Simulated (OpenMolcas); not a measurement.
# CHFO (SMILES O=CF): a chain of runs

Aim: a series of 15 runs (HF/ANO-R0, CASSCF(4,3)/ANO-R1, MRACPF(4,3)/ANO-R1, CASPT2[IPEA 0](4,3)/ANO-R1, CASPT2(4,3)/ANO-R1, MC-PDFT[ftLSDA](4,3)/ANO-R1, SC-NEVPT2(4,3)/ANO-R1, MC-PDFT[ftrevPBE](4,3)/ANO-R1) of CHFO. 

The calculation is run with OpenMolcas 26.06.

### 1 The system as given

CHFO: 4 atoms, total charge 0, spin state singlet. As SMILES, `O=CF`. The coordinates come from a PBE0-D4/def2-TZVP relaxation.

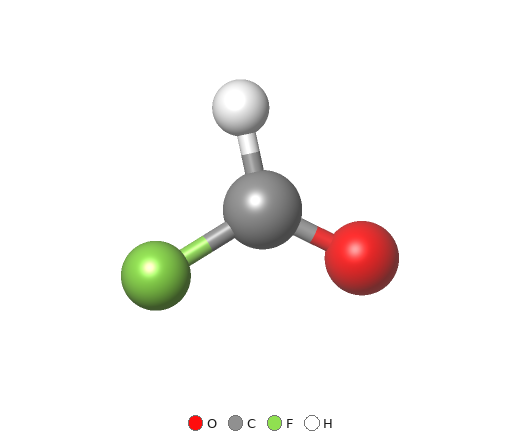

Viewed from a chosen angle; oxygen red, carbon grey, fluorine green, hydrogen white.

### 2 A single-point energy at HF/ANO-R0 (sfX2C) (run 1)

Contents of step1.input:

```
&gateway
 coord
 4
 angstrom
 O       -0.889340       0.201180       0.827740
 C       -0.046400       0.067520       0.021620
 F        0.585200      -1.091810      -0.181820
 H        0.350540       0.823120      -0.667550
 basis=ANO-R0
 group=NoSym

&seward

&scf
 prorbitals=1 2
```

Run with:

```
$ export MOLCAS_MEM=1860
$ pymolcas step1.input > step1.log
```

Standard output (excerpt; [...] marks lines left out):

```text
--- Start Module: gateway ---
[...]
--- Stop Module: gateway /rc=_RC_ALL_IS_WELL_ ---
--- Start Module: seward ---
[...]
      Basis functions           16
--- Stop Module: seward /rc=_RC_ALL_IS_WELL_ ---
--- Start Module: scf ---
[...]
       Convergence after  12 Iterations
[...]
::    Total SCF energy                               -212.5360340203
[...]
      Total spin, S                                     0.0000000000
[...]
      Total electronic charge=   24.000000
      Total            charge=   -0.000000
[...]
      Dipole Moment (debye):
      Origin of the operator (angstrom)=   -0.0690   -0.3309    0.1952
                   X=  4.5552E-01               Y=  5.8431E-01               Z= -6.8392E-01           Total=  1.0083E+00
      Quadrupole Moment (debye*angstrom):
[...]
--- Stop Module: scf /rc=_RC_ALL_IS_WELL_ ---
[...]
```

Run time: 2.1 s. Hardware: 1 thread of Arm Neoverse V1, shared host; peak memory 0.41 GiB.

### 3 The vertical excitations at CASSCF(4,3)/ANO-R1 (sfX2C, 3 states averaged) (run 2)

Contents of step2.input:

```
&GATEWAY
Coord
4
angstrom
O       -0.889340       0.201180       0.827740
C       -0.046400       0.067520       0.021620
F        0.585200      -1.091810      -0.181820
H        0.350540       0.823120      -0.667550
Basis = ANO-R0
Group = NoSym
&SEWARD
&RASSCF
FileOrb = $CurrDir/step1.ScfOrb
Alter = 1
1 8 12
Spin = 1
Nactel = 4 0 0
Inactive = 10
Ras2 = 3
CIRoot = 3 3 1
OrbListing = Nothing
>>> COPY $Project.RunFile RUNFIL1
>>> COPY $Project.RasOrb INPORB
&GATEWAY
Coord
4
angstrom
O       -0.889340       0.201180       0.827740
C       -0.046400       0.067520       0.021620
F        0.585200      -1.091810      -0.181820
H        0.350540       0.823120      -0.667550
Basis = ANO-R1
Group = NoSym
&SEWARD
>>> COPY $Project.RunFile RUNFIL2
&EXPBAS
&RASSCF
FileOrb = $Project.ExpOrb
Spin = 1
Nactel = 4 0 0
Inactive = 10
Ras2 = 3
CIRoot = 3 3 1
OrbListing = Nothing
OrbAppear = Compact
```

Run with:

```
$ export MOLCAS_MEM=1860
$ pymolcas step2.input > step2.log
```

Standard output (excerpt; [...] marks lines left out):

```text
--- Start Module: gateway ---
[...]
      Basis functions           16
[...]
      Number of active orbitals                  3
[...]
      Spin quantum number                      0.0
[...]
      Active orbitals                            3
[...]
      Number of CSFs                             6
[...]
      Number of root(s) required                 3
[...]
      Convergence after 19 iterations
[...]
      printout of CI-coefficients larger than  0.05 for root  1
      energy=    -212.556044
      conf/sym  111     Coeff  Weight
             1  220  -0.96022 0.92202
             2  2ud  -0.14165 0.02006
             3  202   0.06632 0.00440
             4  u2d  -0.10226 0.01046
             5  ud2   0.09372 0.00878
             6  022   0.18515 0.03428
[...]
      Natural orbitals and occupation numbers for root  1
      sym 1:   1.899158   1.996746   0.104096
      Natural orbitals and occupation numbers for root  2
      sym 1:   0.546928   1.948322   1.504750
      Natural orbitals and occupation numbers for root  3
      sym 1:   0.554721   1.982912   1.462367
      ************************************************************************************************************************
      *                                                    Final results                                                     *
[...]
::    RASSCF root number  1 Total energy:   -212.55604379
::    RASSCF root number  2 Total energy:   -212.17473564
::    RASSCF root number  3 Total energy:   -211.98597698
[...]
      Basis functions           47
[...]
--- Start Module: expbas ---
[...]
      Convergence after 87 iterations
[...]
      Natural orbitals and occupation numbers for root  1
      sym 1:   1.999236   1.999657   0.001107
      Natural orbitals and occupation numbers for root  2
      sym 1:   2.000000   1.000056   0.999944
      Natural orbitals and occupation numbers for root  3
      sym 1:   1.000024   2.000000   0.999976
      ************************************************************************************************************************
      *                                                    Final results                                                     *
[...]
::    RASSCF root number  1 Total energy:   -212.95389985
::    RASSCF root number  2 Total energy:   -212.77071071
::    RASSCF root number  3 Total energy:   -212.60149967
[...]
      Total electronic charge=   24.000000
      Total            charge=   -0.000000
[...]
```

Wall time 13 s (1 thread of Arm Neoverse V1, shared host); peak memory 0.41 GiB.

The roots found:

```tsv
excited state	energy (eV)
1	4.985
2	9.589
```

Runs 3 to 13 aren't shown in full; the table further down has their settings and results.

### 4 The excited states at MC-PDFT[ftrevPBE](4,3)/ANO-R1 (sfX2C, 3 states averaged) (run 14)

Contents of step14.inp:

```
>>> EXPORT MOLCAS_PRINT=2

&GATEWAY
 Coord
 4
 angstrom
 O       -0.889340       0.201180       0.827740
 C       -0.046400       0.067520       0.021620
 F        0.585200      -1.091810      -0.181820
 H        0.350540       0.823120      -0.667550
 Basis=ANO-R1
 Group=NoSym

&SEWARD

&RASSCF
 FileOrb=$CurrDir/step2.RasOrb
 Spin=1
 Nactel=4 0 0
 Inactive=10
 Ras2=3
 CIRoot=3 3 1
 OrbListing=Nothing
 OrbAppear=Compact

&MCPDFT
 KSDFT=FT:revPBE
```

Run with:

```
$ export MOLCAS_MEM=1860
$ pymolcas step14.inp > step14.log
```

Standard output (excerpt; [...] marks lines left out):

```text
--- Start Module: gateway ---
[...]
--- Stop Module: gateway /rc=_RC_ALL_IS_WELL_ ---
[...]
      Basis functions           47
[...]
--- Start Module: rasscf ---
[...]
      Number of active orbitals                  3
[...]
      Spin quantum number                      0.0
[...]
      Active orbitals                            3
[...]
      Number of CSFs                             6
[...]
      Number of root(s) required                 3
[...]
      Convergence after  4 iterations
[...]
      printout of CI-coefficients larger than  0.05 for root  1
      energy=    -212.953899
      conf/sym  111     Coeff  Weight
             1  220   0.99972 0.99945
[...]
      Natural orbitals and occupation numbers for root  1
      sym 1:   1.999236   1.999657   0.001107
      Natural orbitals and occupation numbers for root  2
      sym 1:   2.000000   1.000012   0.999988
      Natural orbitals and occupation numbers for root  3
      sym 1:   1.000024   2.000000   0.999976
      ************************************************************************************************************************
      *                                                    Final results                                                     *
[...]
::    RASSCF root number  1 Total energy:   -212.95389945
::    RASSCF root number  2 Total energy:   -212.77071108
::    RASSCF root number  3 Total energy:   -212.60149970
[...]
      Total electronic charge=   24.000000
      Total            charge=   -0.000000
[...]
      Dipole Moment (debye):
      Origin of the operator (angstrom)=   -0.0690   -0.3309    0.1952
                   X= -3.7431E-01               Y=  1.2994E+00               Z= -1.1102E-01           Total=  1.3568E+00
      Quadrupole Moment (debye*angstrom):
[...]
--- Stop Module: rasscf /rc=_RC_ALL_IS_WELL_ ---
[...]
--- Start Module: mcpdft ---
[...]
 ###    WARNING: Deprecation warning: KSDF should be replaced                ###
 ###    with FUNC keyword                                                    ###
 ###############################################################################
[...]
::    MCPDFT root number  1 Total energy:   -213.94778793
::    MCPDFT root number  2 Total energy:   -213.75408101
::    MCPDFT root number  3 Total energy:   -213.63410954
--- Stop Module: mcpdft /rc=_RC_ALL_IS_WELL_ ---
[...]
```

It took 5.1 s on 1 thread of Arm Neoverse V1, shared host; peak memory 0.38 GiB.

The roots found:

```tsv
excited state	energy (eV)
1	5.271
2	8.536
```

(Part 1 of 2 ends here.)
